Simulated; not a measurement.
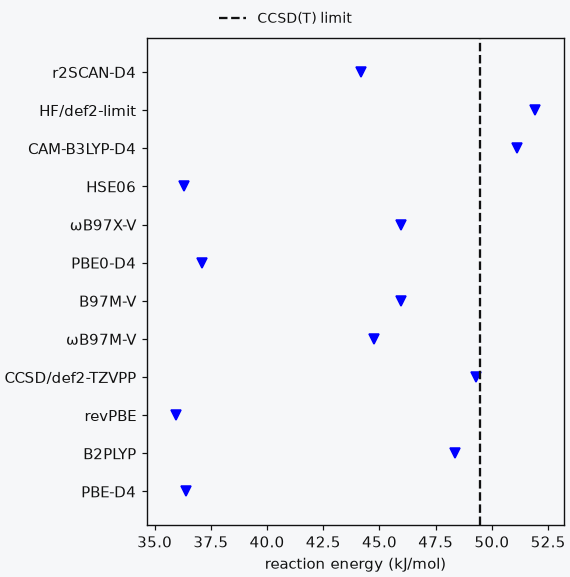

Electronic reaction energy of MgSiH₄O ([MgH][O][SiH3]) + CH₄S (CS) → CH₄MgS (C[S][MgH]) + SiH₄O (O[SiH3]) (SMILES in brackets) at several levels (functionals in def2-TZVPP unless a basis is named), isolated molecules at PBE0-D4 triple-zeta geometries, minima by their frequencies, no zero-point or thermal terms. The line is frozen-core CCSD(T) at the basis limit (MP2 extrapolated from triple and quadruple zeta, plus CCSD(T) less MP2 in a smaller set). B2PLYP holds a correlation term that converges slowly with the basis, so part of the distance to the limit is basis error. No dispersion term is added to HSE06, revPBE and B2PLYP. The distance of CCSD/def2-TZVPP to the limit includes basis error.

### Which level comes closest to the line (CCSD(T) limit), and which misses most?

Closest CCSD/def2-TZVPP (49.3 kJ/mol), against 49.5 kJ/mol; farthest revPBE (35.9 kJ/mol).

### Give the values.

```tsv
level	kJ/mol	less CCSD(T) limit
r2SCAN-D4	44.2	−5.3
HF/def2-limit	51.9	2.5
CAM-B3LYP-D4	51.1	1.7
HSE06	36.3	−13.2
ωB97X-V	45.9	−3.5
PBE0-D4	37.1	−12.4
B97M-V	45.9	−3.5
ωB97M-V	44.8	−4.7
CCSD/def2-TZVPP	49.3	−0.1
revPBE	35.9	−13.5
B2PLYP	48.4	−1.1
PBE-D4	36.4	−13.1
CCSD(T) limit	49.5	0.0
```

Note: outer-core shells are correlated without core-valence functions, which makes the correlated values less sure.
